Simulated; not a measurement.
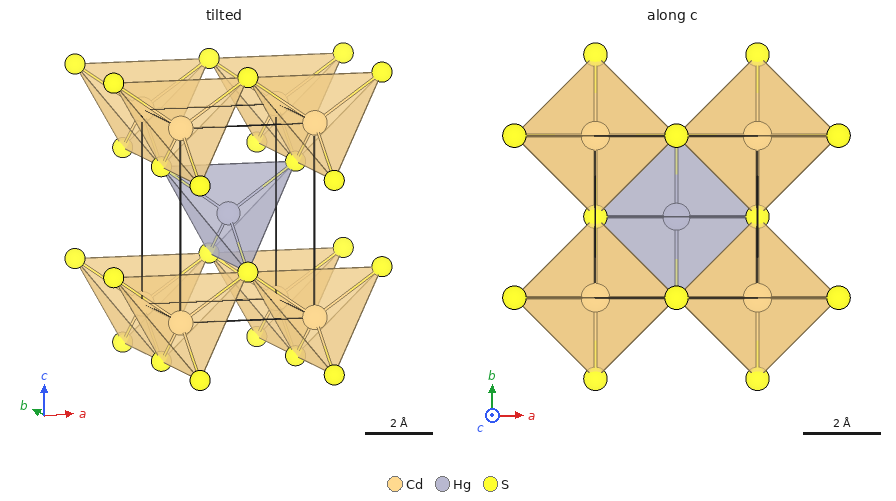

Polyhedral representation of a periodic structure, projected slightly off an axis and along the c axis. One conventional unit cell is framed, with atoms on its boundary repeated. Some atoms of the next cells are drawn as well.

CdHgS$_{2}$, space group P-4m2 (No. 115), a = 4.219 Å, b = 4.219 Å, c = 5.940 Å, α = 90.00°, β = 90.00°, γ = 90.00°. Provenance: a structure type filled with these elements by a generator (whether the compound takes this form wasn't checked). Earlier steps of the study may have refined or changed the cell and positions. It was run through an electronic-structure code as a DFT input.

This one geometry was computed with an electronic-structure code (DFT, plane waves, PAW) at three levels of theory: PBE with spin-orbit coupling, PBE and r2SCAN.

Which level gives the highest pressure at this volume, and what does that say about its equilibrium volume?

Highest: PBE with spin-orbit coupling (-0.3 GPa) and PBE (0.0 GPa), which points to the largest equilibrium volume. Lowest, with the smallest volume: r2SCAN (-1.6 GPa). Levels within 0.5 GPa of each other can't be told apart.

How does the band gap change with the level of theory?

PBE with spin-orbit coupling: a gap of 0.21 eV, direct; PBE: a gap of 0.22 eV, direct; r2SCAN: a gap of 0.57 eV, direct.

Collect the results in a table.

| level | cutoff (eV) | k-mesh of the run's cell | gap (eV) | pressure (GPa) |
| --- | --- | --- | --- | --- |
| PBE with spin-orbit coupling | 420 | 8×8×6 | 0.21 | -0.3 |
| PBE | 420 | 8×8×6 | 0.22 | 0.0 |
| r2SCAN | 500 | 8×8×6 | 0.57 | -1.6 |

Gaps are taken on the k-mesh, the band path or extra points of each run.

Wall-clock times with 4 atoms in the input: PBE single point, 1.8 min; r2SCAN single point, 3.1 min; PBE single point with spin-orbit coupling, 3.7 min. They ran on one thread of Arm Neoverse V2. Launch command: `dft run input.yaml --threads 1 --pin off --max-ram 2560MiB --backend cpu --events-out ev --progress --plain --runs-dir out`. The times give a sense of scale, and aren't a controlled comparison. The hosts were shared, so the times are rough. The program was a development build.
